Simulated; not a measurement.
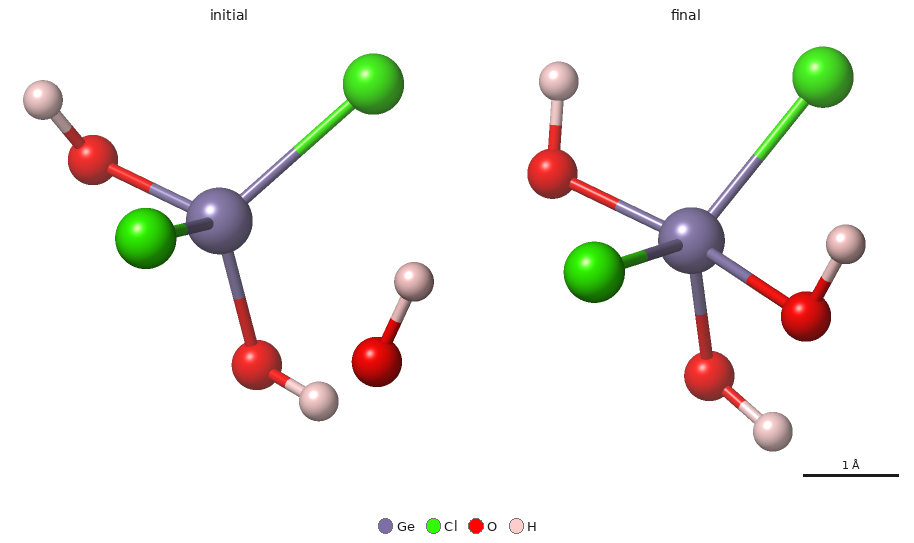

The structure of GeH3O3Cl2 (multiplicity 2) before (left) and after (right) a relaxation, at one scale.

A ball-and-stick model, seen from a free direction.

The run was meant to prepare an end point of a later path (reaction) calculation, from a guessed geometry; whether the relaxed structure still is that end point isn't judged here.

Computed with an electronic-structure code, UKS PBE/def2-SVP. Settings: collinear spin; force threshold 0.03 eV/Å; at most 50 steps.

What changed between the two?

An H atom moves most after the best rigid fit: 0.65 Å. Largest moves by element: H 0.65 Å, O 0.59 Å, Cl 0.43 Å, Ge 0.31 Å. Some distances before and after: Ge–O 2.824 → 2.003 Å, Cl–O 2.784 → 2.400 Å, Cl–Ge 2.216 → 2.385 Å, Cl–Ge 2.176 → 2.217 Å. New bonds form, among them: Ge–O (2.82 → 2.00 Å). Among the angles between lasting bonds that change: Cl–Ge–O 106.5° → 94.1°, O–Ge–Cl 110.0° → 100.3°, Cl–Ge–Cl 106.3° → 115.9°. Among other motions, groups turn about Ge–O by about 60°. After 15 geometry steps the energy has fallen by 0.262 eV. The largest force component goes from 0.34 to 0.017 eV/Å.

Cost: the PBE/def2-SVP relaxation behind this (9 atoms in its input) needed 87 s on 4 threads of AMD EPYC 7R43 (Zen 3), with a peak memory of 0.27 GiB. Command: `dft run input.yaml --threads 4 --pin off --max-ram 5120MiB --backend cpu --events-out ev --progress --plain --runs-dir out`. The host was shared, and the program was a development build.
